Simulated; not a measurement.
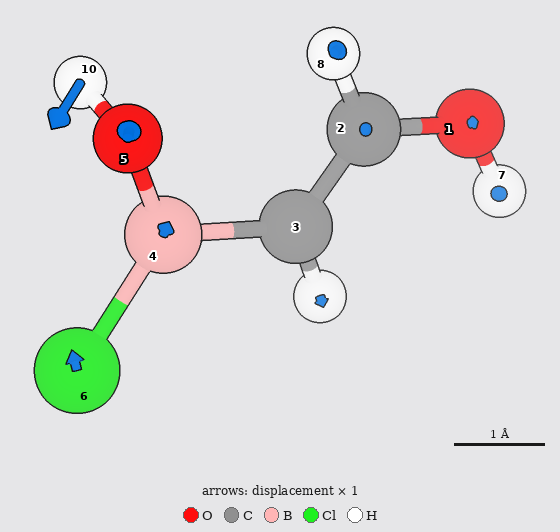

This is a relaxation of C2H4BClO2 (coarse preliminary run). The starting structure is drawn; blue arrows show the displacements, at their true length. The two geometries are superimposed by the best rigid fit.

A ball-and-stick model, seen at a tilt.

The start comes from a force field.

These are results of an electronic-structure code, RKS PBE-D4/def2-SVP, not measurements. Settings: force threshold 0.03 eV/Å; at most 200 steps.

**Which element moves most?**

Hydrogen: up to 0.89 Å, against 0.40 Å for oxygen.

**What did the optimiser do to the structure, and how much energy did it gain?**

After 9 geometry steps the energy has fallen by 28.7 kcal/mol. Largest force component: 3.5 eV/Å at the start, 0.014 eV/Å at the end. The largest move after the best rigid fit is that of an H atom, 0.89 Å. Largest moves by element: H 0.89 Å, O 0.40 Å, Cl 0.25 Å, B 0.21 Å, C 0.14 Å. Near-neighbour distances that change, for instance: B–C 1.645 → 1.536 Å, C–H 1.037 → 1.105 Å, B–O 1.433 → 1.366 Å, C–O 1.393 → 1.346 Å. Bond angles that change, for instance: C–O–H 122.6° → 108.5°, O–C–H 121.6° → 110.9°, O–C–C 119.3° → 127.4°. Among other motions, groups turn about B–O by about 90°.

Run time: a run of the calculation behind this (10 atoms in its input) took 13 s on 4 threads of Arm Neoverse V2. Command: `dft run in.yaml --threads 4 --pin off --events-out ev --progress --plain --max-ram 10444MiB`. The host was shared with other jobs. The program was a development build.
